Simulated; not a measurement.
# Alloy of Cu2O and Ag2O (4 of 32 Cu sites exchanged), 48 atoms

How does this alloy cell relax, and what gap do PBEsol and HSE06 give?

All numbers are computed with an electronic-structure code (PAW, plane waves).

**1. The system as built**

48 atoms (28 Cu, 4 Ag, 16 O); a = 8.561 Å, b = 8.561 Å, c = 8.561 Å, α = 90.00°, β = 90.00°, γ = 90.00°. All atoms were shaken off their sites by about 0.02 Å along each axis.

Steps to follow: (2) PBEsol cell relaxation at the single k point (¼, ¼, ¼), on 1 × NVIDIA H100 80GB HBM3 with 2 threads of AMD EPYC 7R13; (3) HSE06 single point at the single k point (¼, ¼, ¼), on 1 × NVIDIA H100 80GB HBM3 with 2 threads of AMD EPYC 7R13.

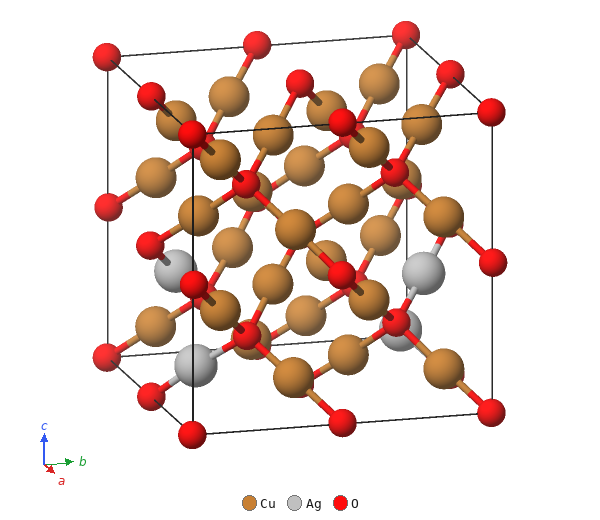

Start, viewed slightly off an axis; copper orange, silver light grey, oxygen red. Atoms on faces are repeated.

**2. Relaxing cell and atoms with PBEsol**

Contents of in.yaml:

```yaml
crystal:
  lattice:
    - [8.561158, 0.000000, 0.000000]
    - [0.000000, 8.561158, 0.000000]
    - [0.000000, 0.000000, 8.561158]
  atoms:
    - { symbol: Cu, position: [0.123217, 0.125520, 0.125535] }
    - { symbol: Cu, position: [0.124834, 0.126394, 0.621470] }
    - { symbol: Cu, position: [0.126245, 0.627245, 0.125560] }
    - { symbol: Cu, position: [0.123574, 0.622647, 0.623949] }
    - { symbol: Cu, position: [0.623606, 0.125806, 0.623117] }
    - { symbol: Cu, position: [0.623314, 0.626805, 0.123600] }
    - { symbol: Cu, position: [0.626024, 0.626434, 0.626218] }
    - { symbol: Cu, position: [0.374725, 0.373053, 0.129545] }
    - { symbol: Cu, position: [0.377767, 0.374959, 0.623529] }
    - { symbol: Cu, position: [0.369863, 0.876067, 0.625583] }
    - { symbol: Cu, position: [0.873615, 0.372278, 0.131133] }
    - { symbol: Cu, position: [0.879570, 0.377397, 0.624878] }
    - { symbol: Cu, position: [0.876840, 0.873797, 0.124109] }
    - { symbol: Cu, position: [0.872577, 0.874781, 0.628630] }
    - { symbol: Cu, position: [0.369655, 0.123960, 0.874409] }
    - { symbol: Cu, position: [0.378734, 0.623176, 0.374469] }
    - { symbol: Cu, position: [0.373769, 0.626339, 0.871889] }
    - { symbol: Cu, position: [0.871660, 0.128118, 0.371945] }
    - { symbol: Cu, position: [0.875849, 0.127054, 0.874704] }
    - { symbol: Cu, position: [0.876443, 0.623960, 0.371374] }
    - { symbol: Cu, position: [0.873004, 0.625358, 0.878396] }
    - { symbol: Cu, position: [0.124813, 0.382124, 0.370112] }
    - { symbol: Cu, position: [0.126720, 0.370180, 0.873677] }
    - { symbol: Cu, position: [0.126994, 0.876001, 0.374587] }
    - { symbol: Cu, position: [0.123020, 0.873168, 0.878267] }
    - { symbol: Cu, position: [0.628033, 0.373228, 0.378785] }
    - { symbol: Cu, position: [0.624881, 0.375353, 0.873864] }
    - { symbol: Cu, position: [0.622613, 0.872511, 0.871950] }
    - { symbol: Ag, position: [0.625195, 0.116802, 0.125637] }
    - { symbol: Ag, position: [0.377501, 0.871588, 0.125253] }
    - { symbol: Ag, position: [0.372933, 0.121730, 0.374947] }
    - { symbol: Ag, position: [0.626855, 0.877702, 0.377018] }
    - { symbol: O, position: [0.998229, 0.998157, 0.999724] }
    - { symbol: O, position: [0.001857, 0.002732, 0.500270] }
    - { symbol: O, position: [0.996944, 0.500736, 0.002165] }
    - { symbol: O, position: [0.999458, 0.498124, 0.494920] }
    - { symbol: O, position: [0.504518, 0.002230, 0.999344] }
    - { symbol: O, position: [0.493601, 0.001756, 0.499811] }
    - { symbol: O, position: [0.500769, 0.500314, 0.004206] }
    - { symbol: O, position: [0.499845, 0.501098, 0.500585] }
    - { symbol: O, position: [0.252873, 0.250097, 0.250077] }
    - { symbol: O, position: [0.247911, 0.248504, 0.747562] }
    - { symbol: O, position: [0.253377, 0.753741, 0.252989] }
    - { symbol: O, position: [0.252300, 0.747894, 0.751540] }
    - { symbol: O, position: [0.752310, 0.251615, 0.247704] }
    - { symbol: O, position: [0.748505, 0.249559, 0.751521] }
    - { symbol: O, position: [0.755226, 0.750036, 0.255909] }
    - { symbol: O, position: [0.747112, 0.747131, 0.753139] }
  symmetry: { detect: false }
kpoints:
  mp_grid: { grid: [1, 1, 1], shift: [0.25, 0.25, 0.25] }
hamiltonian:
  xc: pbesol
scf:
  occupations: { method: fermi_dirac, width: 0.01 }
relax:
  f_tol: 0.03
  max_steps: 80
  escape_saddle: false
  adjacent_minimum: "off"
  cell: { fix: [shape] }
output:
  forces: true
  eigenvalues: true
  populations: true
```

On the command line:

```
$ dft run in.yaml --threads 2 --pin off --max-ram 30400MiB --runs-dir r --events-out ev --progress --plain --backend cuda --devices 0, --max-vram 18GiB
```

Output:

```text
Pseudopotentials: kind: paw
Functional definition: PBEsol
  exchange = pbesol_x
  correlation = pbesol_c
Crystal: 48 atoms, lattice volume = 627.477 Å³
Basis set: ecut = 420 eV, 12197 PW (Γ), exchange–correlation on 120×120×120 points (8 copies of the dense FFT grid, shifted against one another)
Bands: 423, of which v1, the nominal top of the filled ones, is band 352 counted from 1 (351 counted from 0)
Symmetry: 1 space group operations
k-points: 1
Non-local potential: Cu, projectors of the file, l = 0: 3, l = 1: 2, l = 2: 3, l = 3: 1
Non-local potential: Ag, projectors of the file, l = 0: 3, l = 1: 2, l = 2: 2, l = 3: 1
Non-local potential: O, projectors of the file, l = 0: 2, l = 1: 2, l = 2: 1
PAW form: soft (Blöchl's): semilocal exchange-correlation on the pseudo side does not see the compensation charge
PAW frozen core: Cu, regenerated for the run's functional, and the local potential with it (the file was generated under x = pbe(κ = 0.804, μ = 0.2195149727645171), c = pbe(β = 0.06672455060314922))
PAW frozen core: Ag, regenerated for the run's functional, and the local potential with it (the file was generated under x = pbe(κ = 0.804, μ = 0.2195149727645171), c = pbe(β = 0.06672455060314922))
PAW frozen core: O, regenerated for the run's functional, and the local potential with it (the file was generated under x = pbe(κ = 0.804, μ = 0.2195149727645171), c = pbe(β = 0.06672455060314922))
PAW one-centre angular grid: Cu, 590 points (default); XC on 64 Gauss nodes
PAW one-centre angular grid: Ag, 590 points (default); XC on 64 Gauss nodes
PAW one-centre angular grid: O, 110 points (default); XC on 64 Gauss nodes
Initial density: superposition of atomic densities (neutral atoms: chi_scale 0, normalization atom), corrected by the library's trained network
Initial wavefunctions: pseudopotential atomic-orbital guess
Functional: x = pbesol(κ = 0.804, μ = 0.12345679012345678), c = pbesol(β = 0.046)
SCF iter   1: F=—  HF=-223520.289081 eV  |F-HF|=—  |Δ(HF+E_count)|=         —  Δρ=2.07e-2  dr2=1.86e0  ethr=1.77e-3  ⟨swp⟩=6.0  Hψ=1435  notcnv=0  defer=55
preconditioner: auto → Resta (q_TF=auto, 2.781 Å⁻¹)  ε∞=10.9  [insulator: Δε(μ)=0.983 eV  Ē_g=9.978 eV  σ=0.010 eV  W_gap=1.00  n_scr=250 (ndim 8)  ℏωp=31.4 eV  f_vac=0.019  D(μ)=0.00/eV (n_scr^D=0)  ε∞_Penn≈10.9]
SCF iter   2: F=—  HF=-223519.997805 eV  |F-HF|=—  |Δ(HF+E_count)|=   2.91e-1  Δρ=1.08e-2  dr2=3.84e-1  ethr=2.65e-4  ⟨swp⟩=2.0  Hψ=698  notcnv=0  defer=64
SCF iter   3: F=—  HF=-223519.875526 eV  |F-HF|=—  |Δ(HF+E_count)|=   1.22e-1  Δρ=4.53e-3  dr2=1.01e-1  ethr=5.46e-5  ⟨swp⟩=3.0  Hψ=724  notcnv=0  defer=64
SCF iter   4: F=—  HF=-223519.867045 eV  |F-HF|=—  |Δ(HF+E_count)|=   8.48e-3  Δρ=1.62e-3  dr2=1.96e-2  ethr=1.44e-5  ⟨swp⟩=2.0  Hψ=508  notcnv=0  defer=64
SCF iter   5: F=—  HF=-223519.870909 eV  |F-HF|=—  |Δ(HF+E_count)|=   3.86e-3  Δρ=9.97e-4  dr2=4.52e-3  ethr=2.78e-6  ⟨swp⟩=2.0  Hψ=540  notcnv=0  defer=64
SCF iter   6: F=—  HF=-223519.849889 eV  |F-HF|=—  |Δ(HF+E_count)|=   2.10e-2  Δρ=8.11e-4  dr2=2.68e-3  ethr=6.42e-7  ⟨swp⟩=2.0  Hψ=845  notcnv=0  defer=64
SCF iter   7: F=—  HF=-223519.856425 eV  |F-HF|=—  |Δ(HF+E_count)|=   6.54e-3  Δρ=3.62e-4  dr2=6.56e-4  ethr=3.81e-7  ⟨swp⟩=2.0  Hψ=492  notcnv=0  defer=64
SCF iter   8: F=—  HF=-223519.849464 eV  |F-HF|=—  |Δ(HF+E_count)|=   6.96e-3  Δρ=1.46e-4  dr2=1.19e-4  ethr=9.32e-8  ⟨swp⟩=2.0  Hψ=708  notcnv=0  defer=64
SCF iter   9: F=—  HF=-223519.849612 eV  |F-HF|=—  |Δ(HF+E_count)|=   1.48e-4  Δρ=4.68e-5  dr2=1.70e-5  ethr=1.68e-8  ⟨swp⟩=2.0  Hψ=501  notcnv=0  defer=64
SCF iter  10: F=—  HF=-223519.856368 eV  |F-HF|=—  |Δ(HF+E_count)|=   6.76e-3  Δρ=6.71e-5  dr2=2.16e-5  ethr=2.41e-9  ⟨swp⟩=2.0  Hψ=709  notcnv=0  defer=64
SCF iter  11: F=—  HF=-223519.856369 eV  |F-HF|=—  |Δ(HF+E_count)|=   6.35e-7  Δρ=6.02e-5  dr2=1.63e-5  ethr=2.41e-9  ⟨swp⟩=2.0  Hψ=708  notcnv=0  defer=64
SCF iter  12: F=—  HF=-223519.856367 eV  |F-HF|=—  |Δ(HF+E_count)|=   1.81e-6  Δρ=1.47e-5  dr2=1.10e-6  ethr=2.32e-9  ⟨swp⟩=2.0  Hψ=709  notcnv=0  defer=64
SCF iter  13: F=—  HF=-223519.856367 eV  |F-HF|=—  |Δ(HF+E_count)|=   1.56e-7  Δρ=6.47e-6  dr2=2.62e-7  ethr=1.57e-10  ⟨swp⟩=2.0  Hψ=626  notcnv=0  defer=64
SCF iter  14: F=—  HF=-223519.856367 eV  |F-HF|=—  |Δ(HF+E_count)|=   4.26e-8  Δρ=8.67e-6  dr2=3.44e-7  ethr=1.42e-11  ⟨swp⟩=9.0  Hψ=1665  notcnv=0
SCF iter  15: F=-223519.856367 eV  HF=-223519.856367 eV  |F-HF|=7.87e-8  |Δ(HF+E_count)|=   1.19e-7  Δρ=4.27e-6  dr2=9.62e-8  ethr=1.42e-11  ⟨swp⟩=2.0  Hψ=1133  notcnv=0
SCF 1 converged in 15 iterations: F = -223519.856367 eV  dr2 = 9.62e-8
relax step   1: F+E_penalty+E_count = -223519.85636673 eV  Δ(F+E_penalty+E_count) = +0.000e0 eV  max|allowed force component| = 5.571e0 eV/Å  Δτ_max = 0.0000 Å  P = +2.036 GPa  Ω = 627.477 Å³  fix = [alpha, beta, gamma, b/a, c/a]  reactions: b/a -0.052, c/a +0.071 GPa; alpha +0.930, beta -0.241, gamma +0.555 GPa/rad  (15 SCF iters, dr2 threshold 1.00e-7 eV, accepted)
[... 9 lines left out ...]
relax step   2: F+E_penalty+E_count = -223522.50557177 eV  Δ(F+E_penalty+E_count) = -2.649e0 eV  max|allowed force component| = 2.408e0 eV/Å  Δτ_max = 0.1293 Å  P = -0.365 GPa  Ω = 631.714 Å³  energy of the carried Pulay correction = -1.076e-2 eV  fix = [alpha, beta, gamma, b/a, c/a]  reactions: b/a -0.109, c/a +0.219 GPa; alpha +0.676, beta +0.092, gamma +0.485 GPa/rad  (11 SCF iters, dr2 thresho [...]
[... 2 lines left out ...]
relax step   3: F+E_penalty+E_count = -223523.57574655 eV  Δ(F+E_penalty+E_count) = -1.070e0 eV  max|allowed force component| = 1.132e-1 eV/Å  Δτ_max = 0.1776 Å  P = +0.774 GPa  Ω = 624.486 Å³  energy of the carried Pulay correction = +7.641e-3 eV  fix = [alpha, beta, gamma, b/a, c/a]  reactions: b/a -0.068, c/a +0.135 GPa; alpha +0.340, beta +0.267, gamma +0.333 GPa/rad  (13 SCF iters, dr2 thresh [...]
[... 2 lines left out ...]
relax step   4: F+E_penalty+E_count = -223523.59026603 eV  Δ(F+E_penalty+E_count) = -1.452e-2 eV  max|allowed force component| = 2.757e-2 eV/Å  Δτ_max = 0.0353 Å  P = -0.252 GPa  Ω = 629.414 Å³  energy of the carried Pulay correction = -4.930e-3 eV  fix = [alpha, beta, gamma, b/a, c/a]  reactions: b/a -0.050, c/a +0.101 GPa; alpha +0.324, beta +0.320, gamma +0.332 GPa/rad  (11 SCF iters, dr2 thres [...]
[... 2 lines left out ...]
relax step   5: F+E_penalty+E_count = -223523.59470963 eV  Δ(F+E_penalty+E_count) = -4.444e-3 eV  max|allowed force component| = 1.458e-2 eV/Å  Δτ_max = 0.0092 Å  P = -0.055 GPa  Ω = 628.450 Å³  energy of the carried Pulay correction = -2.479e-3 eV  fix = [alpha, beta, gamma, b/a, c/a]  reactions: b/a -0.049, c/a +0.098 GPa; alpha +0.326, beta +0.324, gamma +0.333 GPa/rad  (11 SCF iters, dr2 thres [...]
[... 9 lines left out ...]
relax step   6: F+E_penalty+E_count = -223523.59584877 eV  Δ(F+E_penalty+E_count) = -1.139e-3 eV  max|allowed force component| = 2.798e-2 eV/Å  Δτ_max = 0.0151 Å  P = +0.001 GPa  Ω = 628.169 Å³  energy of the carried Pulay correction = -1.763e-3 eV  fix = [alpha, beta, gamma, b/a, c/a]  reactions: b/a -0.049, c/a +0.098 GPa; alpha +0.338, beta +0.302, gamma +0.331 GPa/rad  (12 SCF iters, dr2 thres [...]
[... 13 lines left out ...]
relax step   7: F+E_penalty+E_count = -223523.60543901 eV  Δ(F+E_penalty+E_count) = -9.590e-3 eV  max|allowed force component| = 2.794e-2 eV/Å  Δτ_max = 0.0000 Å  P = -0.007 GPa  Ω = 628.169 Å³  fix = [alpha, beta, gamma, b/a, c/a]  reactions: b/a -0.049, c/a +0.098 GPa; alpha +0.335, beta +0.299, gamma +0.329 GPa/rad  stress off target by 7.07e-3 GPa on what of the cell is left free  SCF on the b [...]
SCF converged after 9 iterations
Free energy (F): -223523.605439 eV
Harris-Foulkes:  -223523.605439 eV  (|F-HF|=2.91e-11)
Internal energy: -223523.605439 eV  (E = F + TS)
E sigma→0 (E₀):  -223523.605439 eV
Fermi energy:    11.684611 eV
--- Per-component energies (eV) ---
  E_band       = -13934.608093
  E_kinetic    = 13267.708398
  E_local      = -149937.757428  (includes V_loc(G=0)·N_el)
  E_nonlocal   = 12212.734759
  E_hartree    = 65534.159856
  E_xc         = -4337.150083
  E_vxc        = -5590.671175  (∫ρ·V_xc dr)
  E_paw        = -63403.139049  (= ΣΔE_a)
  E_vpaw       = -14954.989762  (= ΣTr[D̂ρ^β])
  E_aug_tail   = 0.045586  (compensation charges beyond the density's cutoff)
  E_ewald      = -96867.836702
  E_core_change = 7.629224  (= ΣΔE_core)
  E_smearing   = -0.000000  (= −TS)
  E_closure    = -0.000000  (closes the sum)
  Σ components = -223523.605439   (vs F -223523.605439, Δ=0.00e0)
--- Forces (eV/Å), atoms counted from 1 ---
  atom   1  Cu     0.00031473     0.00296571     0.00283177
  atom   2  Cu     0.00161609     0.00118208     0.00162391
  atom   3  Cu    -0.00113608     0.00093485    -0.00076952
  atom   4  Cu     0.00278988     0.00184455     0.00321582
  atom   5  Cu    -0.00200181     0.00171582    -0.00005330
  atom   6  Cu    -0.00513821     0.00055590    -0.00062419
  atom   7  Cu     0.00025793    -0.00000780    -0.00195607
  atom   8  Cu    -0.00357543    -0.00047705     0.00321199
  atom   9  Cu     0.00093868    -0.00304488     0.00052180
  atom  10  Cu    -0.00065987     0.00236458     0.00017310
  atom  11  Cu    -0.00328200    -0.00091597     0.00123105
  atom  12  Cu     0.00123521     0.00146949    -0.00115388
  atom  13  Cu     0.00023229     0.00339025    -0.00058715
  atom  14  Cu    -0.00118474     0.00078815    -0.00295004
  atom  15  Cu     0.00299499    -0.00091806     0.00137034
  atom  16  Cu     0.00342318     0.00095249     0.00056355
  atom  17  Cu     0.00001062     0.00021301    -0.00164145
  atom  18  Cu    -0.00284978    -0.00141022     0.00026826
  atom  19  Cu     0.00081496    -0.00167155    -0.00030631
  atom  20  Cu     0.00151417    -0.00184037     0.00269233
  atom  21  Cu    -0.00925416     0.00910972    -0.00860502
  atom  22  Cu     0.00012871    -0.00050738     0.00008216
  atom  23  Cu    -0.00771123     0.00916563     0.00744177
  atom  24  Cu    -0.00087100    -0.00046262    -0.00229209
  atom  25  Cu     0.00114043    -0.00049567     0.00092259
  atom  26  Cu     0.00370991    -0.00094266    -0.00412025
  atom  27  Cu    -0.00061162    -0.00157954     0.00004458
  atom  28  Cu     0.00216274    -0.00007735    -0.00244134
  atom  29  Ag    -0.00315791    -0.00174740     0.00053268
  atom  30  Ag    -0.00057839    -0.00011521     0.00404716
  atom  31  Ag     0.00608602    -0.00667393    -0.00068239
  atom  32  Ag     0.00377159    -0.00290130    -0.00485290
  atom  33  O      0.00142475    -0.00332013     0.00201119
  atom  34  O      0.00543537    -0.00143407    -0.00147320
  atom  35  O      0.02718403    -0.02793900    -0.00713368
  atom  36  O     -0.00528544    -0.00449306     0.00288946
  atom  37  O     -0.00180076    -0.00175501    -0.00163897
  atom  38  O      0.00231965    -0.00426296     0.00227690
  atom  39  O      0.00375288    -0.00360293     0.00012918
  atom  40  O     -0.00303009    -0.00174204     0.00058440
  atom  41  O     -0.01050080     0.01179846    -0.01135054
  atom  42  O     -0.00358642     0.00266935    -0.00156547
  atom  43  O      0.00437382     0.00520603    -0.00147172
  atom  44  O     -0.00417424     0.00094600     0.00035463
  atom  45  O      0.00407919     0.00412767     0.00506182
  atom  46  O     -0.00031691     0.00283420     0.00075222
  atom  47  O     -0.01298444     0.01278704     0.00903297
  atom  48  O      0.00197936    -0.00268316     0.00380160
  max |Σ_I F_I| component: 3.60e-7 eV/Å
--- Stress (GPa, compression-positive) ---
       -0.055779      -0.328661      -0.299095
       -0.328661      -0.056045      -0.335051
       -0.299095      -0.335051       0.090614
  P = ⅓ Tr σ = -0.0071 GPa (-0.071 kbar)
--- Band table (eV) ---
  k-point 0: bands = [... 340 lower levels ..., "10.6770", "10.6906", "10.7134", "10.7648", "10.7927", "10.8309", "10.8689", "10.8717", "10.9207", "10.9373", "10.9805", "11.2095", "12.1597", "12.8521", "13.0289", "13.0475", "13.2098", "13.2324", "13.3056", "13.5312", "13.5490", "13.7044", "13.8669", "13.9009", ... 59 higher levels ...]
--- Relaxed structure (6 steps of the walk, 6 accepted, 1 SCFs on fresh bases) ---
  F+E_penalty+E_count = -223523.60543901 eV   max|allowed force component| = 2.794e-2 eV/Å   (the final SCF, on the basis selected at the relaxed cell)
  cell:  # Å, volume = 628.1685 Å³
    - [8.564303697127864, 7.602328936696401e-112, -8.635022989069212e-112]
    - [7.602328936696401e-112, 8.564303697127864, -6.509195018251648e-113]
    - [-8.635022989069212e-112, -6.509195018251648e-113, 8.564303697127864]
  atoms:
    - { symbol: Cu, position: [0.11762942721521717, 0.13365230733411007, 0.11131421782908171] }
    - { symbol: Cu, position: [0.12193725561781162, 0.12770189101154678, 0.625476274969971] }
[... 46 atoms left out; the next input holds them all, rounded ...]
--- Löwdin populations: 48 sites ---
  site symbol       q [e]
     0     Cu     18.4305
     1     Cu     18.4346
[... 46 atoms left out ...]
  spilling = 0.004371 (of n_electrons = 704.000000)
```

Run time: 82 s. Hardware: 1 × NVIDIA H100 80GB HBM3 with 2 threads of AMD EPYC 7R13, shared host; peak host memory 1.3 GiB.

Step by step (solves on a freshly chosen basis count as rows, and their energies jump a little):

```csv
accepted step,energy change (eV),largest force component (eV/Å),SCF cycles,pressure (GPa)
1,0.000,5.571,15,2.04
2,-2.649,2.408,11,-0.36
3,-3.719,0.113,13,0.77
4,-3.734,0.028,11,-0.25
5,-3.738,0.015,11,-0.06
6,-3.739,0.028,12,0.00
7,-3.749,0.028,9,-0.01
```

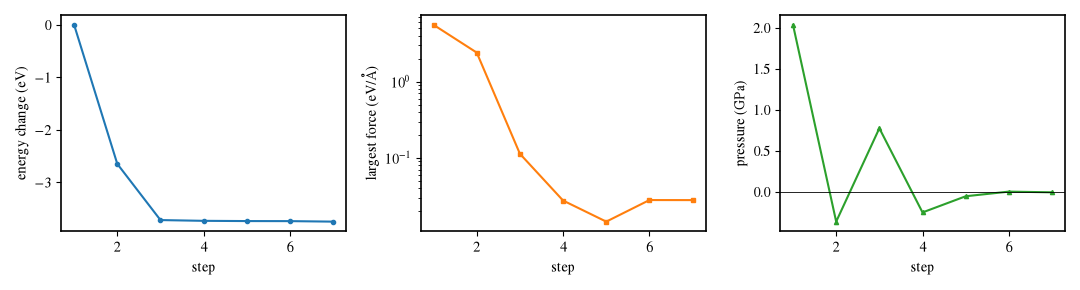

Energy, largest force component and pressure along the relaxation.

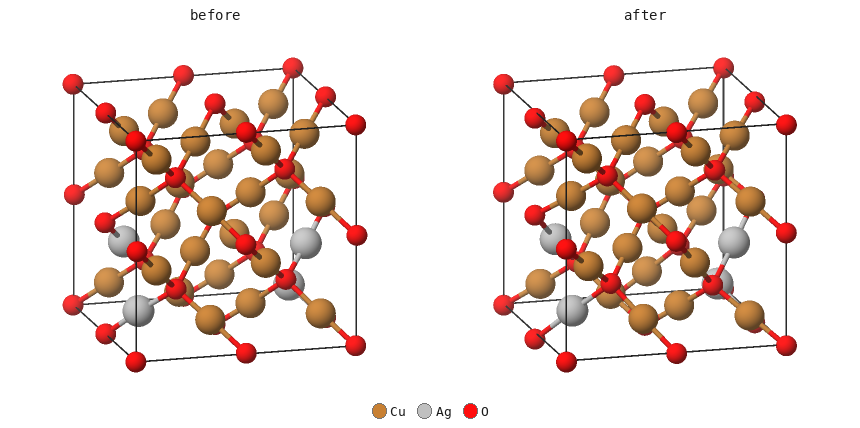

Before and after, at one scale.

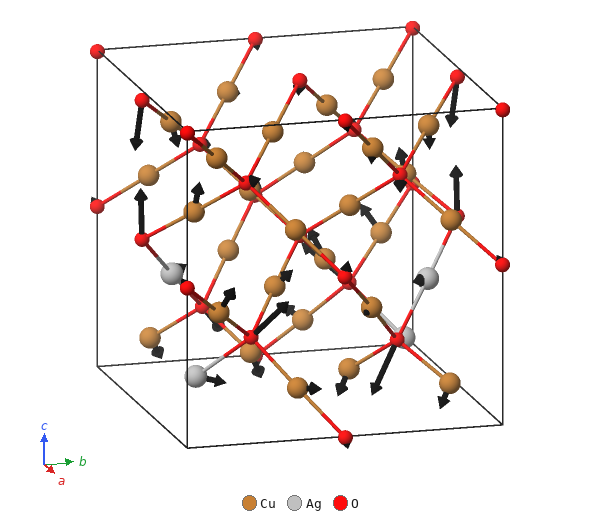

The relaxed cell; black arrows show the larger shifts of the atoms, drawn 6 times longer.

|  | before | after | change |
| --- | --- | --- | --- |
| a (Å) | 8.561 | 8.564 | +0.04 % |
| b (Å) | 8.561 | 8.564 | +0.04 % |
| c (Å) | 8.561 | 8.564 | +0.04 % |
| volume (Å³/atom) | 13.072 | 13.087 | +0.11 % |

Bonds in the relaxed cell, counted within a distance cut:

```csv
pair,count,mean (Å),spread (Å),least,most
Ag–O,8,2.074,0.005,2.067,2.083
Cu–O,56,1.826,0.006,1.815,1.838
```

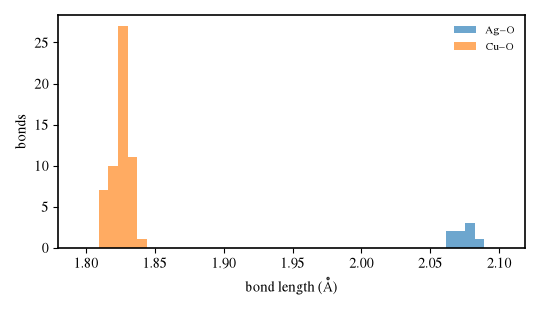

Spread of the bond lengths.

At the single k point (¼, ¼, ¼) the filled levels end at 11.210 eV and the empty ones begin at 12.160 eV, a spacing of 0.95 eV.

(Continued in part 2 of 2.)
